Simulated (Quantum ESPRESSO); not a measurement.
## Band extrema and thermoelectric coefficients of Cu3TeF (invented, antiperovskite type)

Wanted: the gap, valleys, effective masses and constant-relaxation-time transport of Cu3TeF (invented, antiperovskite type).

Method: DFT PBEsol, scalar-relativistic, plane waves, GBRV ultrasoft pseudopotentials, in Quantum ESPRESSO 7.5.

## Step 1: Set-up

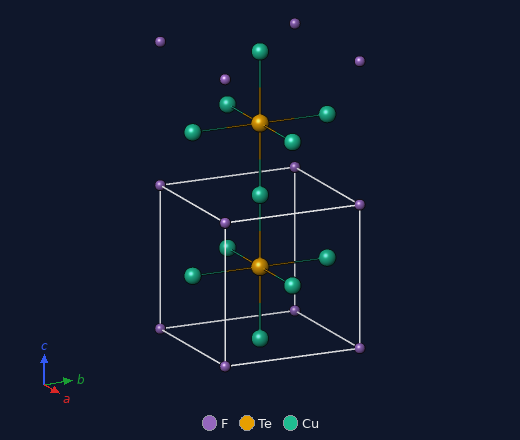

The starting structure, seen from a free direction (fluorine purple, tellurium orange, copper teal). 1×1×2 cells are drawn. Some periodic images of atoms are drawn too.

## Step 2: A first look on a coarse mesh

A cheap first run: it tells metal from semiconductor and sets the mesh and the occupations of what follows.

File probe.in:

```
 &control
    calculation='scf',
    prefix='x',
    outdir='./tmp',
    pseudo_dir='./pseudo',
    tprnfor=.true.,
    tstress=.true.,
    verbosity='high',
 /
 &system
    ibrav=0,
    nat=5,
    ntyp=3,
    ecutwfc=45.0,
    ecutrho=270.0,
    occupations='smearing',
    smearing='gaussian',
    degauss=0.01,
 /
 &electrons
    conv_thr=1.0d-07,
    mixing_beta=0.7,
    electron_maxstep=100,
 /
ATOMIC_SPECIES
 F      18.9984  F.upf
 Te    127.6000  Te.upf
 Cu     63.5460  Cu.upf
CELL_PARAMETERS angstrom
     5.960000000    0.000000000    0.000000000
     0.000000000    5.960000000    0.000000000
     0.000000000    0.000000000    5.960000000
ATOMIC_POSITIONS crystal
 F      0.000000000   0.000000000   0.000000000
 Te     0.500000000   0.500000000   0.500000000
 Cu     0.500000000   0.500000000   0.000000000
 Cu     0.500000000   0.000000000   0.500000000
 Cu     0.000000000   0.500000000   0.500000000
K_POINTS automatic
 4 4 4 0 0 0
```

Command:

```sh
$ OMP_NUM_THREADS=1 mpirun -n 4 pw.x -nk 4 -in probe.in > probe.out
```

What it wrote:

```text
Program PWSCF v.7.5

     This program is part of the open-source Quantum ESPRESSO suite
     for quantum simulation of materials; please cite
         "P. Giannozzi et al., J. Phys.:Condens. Matter 21 395502 (2009);
         "P. Giannozzi et al., J. Phys.:Condens. Matter 29 465901 (2017);
         "P. Giannozzi et al., J. Chem. Phys. 152 154105 (2020);
     in publications or presentations arising from this work. More details at

     Message from routine setup:
     using ibrav=0 with symmetry is DISCOURAGED, use correct ibrav instead

     G-vector sticks info
     --------------------
     sticks:   dense  smooth     PW     G-vecs:    dense   smooth      PW
     Sum        2733    1813    517               107111    58077    9045

     Using Slab Decomposition

     bravais-lattice index     =            0
     lattice parameter (alat)  =      11.2628  a.u.
     unit-cell volume          =    1428.6814 (a.u.)^3
     number of atoms/cell      =            5
     number of atomic types    =            3
     number of electrons       =        70.00
     number of Kohn-Sham states=           42
     kinetic-energy cutoff     =      45.0000  Ry
     charge density cutoff     =     270.0000  Ry
     scf convergence threshold =      1.0E-07
     mixing beta               =       0.7000
     number of iterations used =            8  plain     mixing
     Exchange-correlation= SLA  PW   PSX  PSC
                           (   1   4  10   8   0   0   0)

     celldm(1)=  11.262768  celldm(2)=   0.000000  celldm(3)=   0.000000
     celldm(4)=   0.000000  celldm(5)=   0.000000  celldm(6)=   0.000000

     crystal axes: (cart. coord. in units of alat)
               a(1) = (   1.000000   0.000000   0.000000 )
               a(2) = (   0.000000   1.000000   0.000000 )
               a(3) = (   0.000000   0.000000   1.000000 )

     reciprocal axes: (cart. coord. in units 2 pi/alat)
               b(1) = (  1.000000  0.000000  0.000000 )
               b(2) = (  0.000000  1.000000  0.000000 )
               b(3) = (  0.000000  0.000000  1.000000 )

     PseudoPot. # 1 for F  read from file:
     ./pseudo/F.upf
     Pseudo is Ultrasoft, Zval =  7.0
     Using radial grid of  799 points,  4 beta functions with:
                l(1) =   0
                l(2) =   0
                l(3) =   1
                l(4) =   1
     Q(r) pseudized with  8 coefficients,  rinner =    0.950   0.950   0.950

     PseudoPot. # 2 for Te read from file:
     ./pseudo/Te.upf
     Pseudo is Ultrasoft + core correction, Zval =  6.0
     Using radial grid of  891 points,  5 beta functions with:
                l(1) =   0
                l(2) =   0
                l(3) =   1
                l(4) =   1
                l(5) =   2
     Q(r) pseudized with  6 coefficients,  rinner =    1.800   1.800   1.800
                                                       1.800   1.800

     PseudoPot. # 3 for Cu read from file:
     ./pseudo/Cu.upf
     Pseudo is Ultrasoft + core correction, Zval = 19.0
     Using radial grid of  867 points,  6 beta functions with:
                l(1) =   0
                l(2) =   0
                l(3) =   1
                l(4) =   1
                l(5) =   2
                l(6) =   2
     Q(r) pseudized with  8 coefficients,  rinner =    1.150   1.150   1.150
                                                       1.150   1.150

     atomic species   valence    mass     pseudopotential
     F                 7.00    18.99840     F ( 1.00)
     Te                6.00   127.60000     Te( 1.00)
     Cu               19.00    63.54600     Cu( 1.00)

     48 Sym. Ops., with inversion, found

                                    s                        frac. trans.

      isym =  1     identity

 cryst.   s( 1) = (     1          0          0      )
                  (     0          1          0      )
                  (     0          0          1      )

 cart.    s( 1) = (  1.0000000  0.0000000  0.0000000 )
                  (  0.0000000  1.0000000  0.0000000 )
                  (  0.0000000  0.0000000  1.0000000 )

      isym =  2     180 deg rotation - cart. axis [0,0,1]

 cryst.   s( 2) = (    -1          0          0      )
                  (     0         -1          0      )
                  (     0          0          1      )

 cart.    s( 2) = ( -1.0000000  0.0000000  0.0000000 )
                  (  0.0000000 -1.0000000  0.0000000 )
                  (  0.0000000  0.0000000  1.0000000 )

      isym =  3     180 deg rotation - cart. axis [0,1,0]

 cryst.   s( 3) = (    -1          0          0      )
                  (     0          1          0      )
                  (     0          0         -1      )

 cart.    s( 3) = ( -1.0000000  0.0000000  0.0000000 )
                  (  0.0000000  1.0000000  0.0000000 )
                  (  0.0000000  0.0000000 -1.0000000 )

      isym =  4     180 deg rotation - cart. axis [1,0,0]

 cryst.   s( 4) = (     1          0          0      )
                  (     0         -1          0      )
                  (     0          0         -1      )

 cart.    s( 4) = (  1.0000000  0.0000000  0.0000000 )
                  (  0.0000000 -1.0000000  0.0000000 )
                  (  0.0000000  0.0000000 -1.0000000 )

      isym =  5     180 deg rotation - cart. axis [1,1,0]

 cryst.   s( 5) = (     0          1          0      )
[...]
cart.    s( 5) = (  0.0000000  1.0000000  0.0000000 )
[...]
isym =  6     180 deg rotation - cart. axis [1,-1,0]

 cryst.   s( 6) = (     0         -1          0      )
[...]
cart.    s( 6) = (  0.0000000 -1.0000000  0.0000000 )
[...]
isym =  7      90 deg rotation - cart. axis [0,0,-1]

 cryst.   s( 7) = (     0         -1          0      )
[...]
cart.    s( 7) = (  0.0000000  1.0000000  0.0000000 )
[...]
isym =  8      90 deg rotation - cart. axis [0,0,1]

 cryst.   s( 8) = (     0          1          0      )
[...]
cart.    s( 8) = (  0.0000000 -1.0000000  0.0000000 )
[...]
isym =  9     180 deg rotation - cart. axis [1,0,1]

 cryst.   s( 9) = (     0          0          1      )
[...]
cart.    s( 9) = (  0.0000000  0.0000000  1.0000000 )
[...]
isym = 10     180 deg rotation - cart. axis [-1,0,1]

 cryst.   s(10) = (     0          0         -1      )
[...]
cart.    s(10) = (  0.0000000  0.0000000 -1.0000000 )
[...]
occupation numbers
[...]
0.0000   0.0000

          k = 0.0000 0.2500 0.2500 (  7275 PWs)   bands (ev):

  -110.2935-110.2934-110.2934 -67.9531 -67.9531 -67.9531 -67.8724 -67.8724
[...]
5.2230   5.4420

     occupation numbers
[...]
0.0000   0.0000

          k = 0.0000 0.2500-0.5000 (  7312 PWs)   bands (ev):

  -110.2935-110.2935-110.2935 -67.9531 -67.9531 -67.9531 -67.8724 -67.8724
[...]
5.1683   5.2959

     occupation numbers
[...]
0.0000   0.0000

          k = 0.0000-0.5000-0.5000 (  7316 PWs)   bands (ev):

  -110.2935-110.2935-110.2935 -67.9531 -67.9531 -67.9531 -67.8724 -67.8724
[...]
4.7014   5.4149

     occupation numbers
[...]
0.0000   0.0000

          k = 0.2500 0.2500 0.2500 (  7256 PWs)   bands (ev):

  -110.2935-110.2934-110.2934 -67.9531 -67.9531 -67.9531 -67.8724 -67.8724
[...]
4.0527   6.6017

     occupation numbers
[...]
0.0000   0.0000

          k = 0.2500 0.2500-0.5000 (  7296 PWs)   bands (ev):

  -110.2935-110.2935-110.2934 -67.9531 -67.9531 -67.9531 -67.8724 -67.8724
[...]
4.0633   5.5008

     occupation numbers
[...]
0.0000   0.0000

          k = 0.2500-0.5000-0.5000 (  7292 PWs)   bands (ev):

  -110.2935-110.2935-110.2935 -67.9531 -67.9531 -67.9531 -67.8724 -67.8724
[...]
3.7144   5.5213

     occupation numbers
[...]
0.0000   0.0000

          k =-0.5000-0.5000-0.5000 (  7208 PWs)   bands (ev):

  -110.2934-110.2934-110.2934 -67.9531 -67.9531 -67.9531 -67.8724 -67.8724
[...]
-3.2236  -1.0124  -1.0124  -1.0124  -0.9906  -0.9906  -0.9906  -0.9264
    -0.8439  -0.8439  -0.8439  -0.8419  -0.8419  -0.5526  -0.5526  -0.5526
    -0.1118  -0.1118  -0.1118   3.0693   3.0693   3.0693   3.6720   3.6720
     3.6720   5.5303

     occupation numbers
     1.0000   1.0000   1.0000   1.0000   1.0000   1.0000   1.0000   1.0000
     1.0000   1.0000   1.0000   1.0000   1.0000   1.0000   1.0000   1.0000
     1.0000   1.0000   1.0000   1.0000   1.0000   1.0000   1.0000   1.0000
     1.0000   1.0000   1.0000   1.0000   1.0000   1.0000   1.0000   1.0000
     0.9993   0.9993   0.9993   0.0000   0.0000   0.0000   0.0000   0.0000
     0.0000   0.0000

     the Fermi energy is     0.1968 ev

!    total energy              =   -1284.89146977 Ry
     estimated scf accuracy    <       0.00000002 Ry
     smearing contrib. (-TS)   =      -0.00076139 Ry
     internal energy E=F+TS    =   -1284.89070838 Ry

     The total energy is F=E-TS. E is the sum of the following terms:
     one-electron contribution =   -1395.51402578 Ry
     hartree contribution      =     708.15722888 Ry
     xc contribution           =    -138.18522116 Ry
     ewald contribution        =    -459.34869032 Ry

     convergence has been achieved in  35 iterations

     Forces acting on atoms (cartesian axes, Ry/au):

     atom    1 type  1   force =     0.00000000    0.00000000    0.00000000
     atom    2 type  2   force =     0.00000000    0.00000000    0.00000000
     atom    3 type  3   force =     0.00000000    0.00000000    0.00000000
     atom    4 type  3   force =     0.00000000    0.00000000    0.00000000
     atom    5 type  3   force =     0.00000000    0.00000000    0.00000000
     The non-local contrib.  to forces
     atom    1 type  1   force =     0.00000000    0.00000000    0.00000000
     atom    2 type  2   force =     0.00000000    0.00000000    0.00000000
     atom    3 type  3   force =     0.00000000    0.00000000    0.00000000
     atom    4 type  3   force =     0.00000000    0.00000000    0.00000000
     atom    5 type  3   force =     0.00000000    0.00000000    0.00000000
     The ionic contribution  to forces
     atom    1 type  1   force =    -0.00000000   -0.00000000   -0.00000000
     atom    2 type  2   force =     0.00000000    0.00000000    0.00000000
     atom    3 type  3   force =     0.00000000    0.00000000   -0.00000000
     atom    4 type  3   force =     0.00000000   -0.00000000    0.00000000
     atom    5 type  3   force =    -0.00000000    0.00000000    0.00000000
     The local contribution  to forces
     atom    1 type  1   force =     0.00000000   -0.00000000    0.00000000
[...]
The core correction contribution to forces
[...]
The Hubbard contrib.    to forces
[...]
atom    3 type  3   force =     0.00000000    0.00000000    0.00000000
     atom    4 type  3   force =     0.00000000    0.00000000    0.00000000
     atom    5 type  3   force =     0.00000000    0.00000000    0.00000000
     The SCF correction term to forces
     atom    1 type  1   force =    -0.00000000   -0.00000000    0.00000000
     atom    2 type  2   force =     0.00000000    0.00000000   -0.00000000
     atom    3 type  3   force =    -0.00000000    0.00000000    0.00000000
     atom    4 type  3   force =    -0.00000000    0.00000000    0.00000000
     atom    5 type  3   force =    -0.00000000   -0.00000000    0.00000000

     Total force =     0.000000     Total SCF correction =     0.000000

     Computing stress (Cartesian axis) and pressure

          total   stress  (Ry/bohr**3)                   (kbar)     P=      -69.21
  -0.00047049   0.00000000   0.00000000          -69.21        0.00        0.00
   0.00000000  -0.00047049   0.00000000            0.00      -69.21        0.00
   0.00000000   0.00000000  -0.00047049            0.00        0.00      -69.21

     kinetic stress (kbar)  10094.49      0.00      0.00
                                0.00  10094.49      0.00
                                0.00      0.00  10094.49

     local   stress (kbar) -20095.17      0.00     -0.00
                                0.00 -20095.17      0.00
                               -0.00      0.00 -20095.17

     nonloc. stress (kbar)   5654.34      0.00      0.00
                                0.00   5654.34      0.00
                                0.00      0.00   5654.34

     hartree stress (kbar)  24305.29     -0.00      0.00
                               -0.00  24305.29     -0.00
                                0.00     -0.00  24305.29

     exc-cor stress (kbar)  -3028.54      0.00     -0.00
                                0.00  -3028.54      0.00
                               -0.00      0.00  -3028.54

     corecor stress (kbar)  -1233.91     -0.00      0.00
                               -0.00  -1233.91      0.00
                                0.00      0.00  -1233.91

     ewald   stress (kbar) -15765.71      0.00      0.00
                                0.00 -15765.71      0.00
                                0.00      0.00 -15765.71

     hubbard stress (kbar)      0.00      0.00      0.00
                                0.00      0.00      0.00
                                0.00      0.00      0.00

     DFT-D   stress (kbar)      0.00      0.00      0.00
[...]
XDM     stress (kbar)      0.00      0.00      0.00
[...]
dft-nl  stress (kbar)      0.00      0.00      0.00
                                0.00      0.00      0.00
                                0.00      0.00      0.00

     TS-vdW  stress (kbar)      0.00      0.00      0.00
                                0.00      0.00      0.00
                                0.00      0.00      0.00

     MDB     stress (kbar)      0.00      0.00      0.00
                                0.00      0.00      0.00
                                0.00      0.00      0.00

     3D-RISM stress (kbar)      0.00      0.00      0.00
                                0.00      0.00      0.00
                                0.00      0.00      0.00

     Writing all to output data dir ./tmp/x.save/ :
     XML data file, charge density, pseudopotentials, collected wavefunctions

   JOB DONE.
```

Wall time 68 s (4 MPI ranks of Arm Neoverse V1, shared host); peak memory 0.22 GiB.

Numbers from this step:

- free energy: -17481.8390 eV
- energy per atom: -3496.3668 eV
- volume per atom: 42.34 Å³
- pressure: -6.921 GPa
- gap on the ground-state mesh: 0 eV

The cell starts stretched (-6.9 GPa), and the mesh shows no gap.

[end of part 1 of 6]

[Launcher and loader lines and one remark on files are left out of these logs.]

[Logs are printed without paths, hosts, clocks, repeated set-up lines and the standing remarks that a program may print on its own settings, such as how far it seeks lower states.]

[Hosts, paths, dates, database ids (printed as entryN), source tags and the programs' standing remarks are cut or masked in the printed files.]
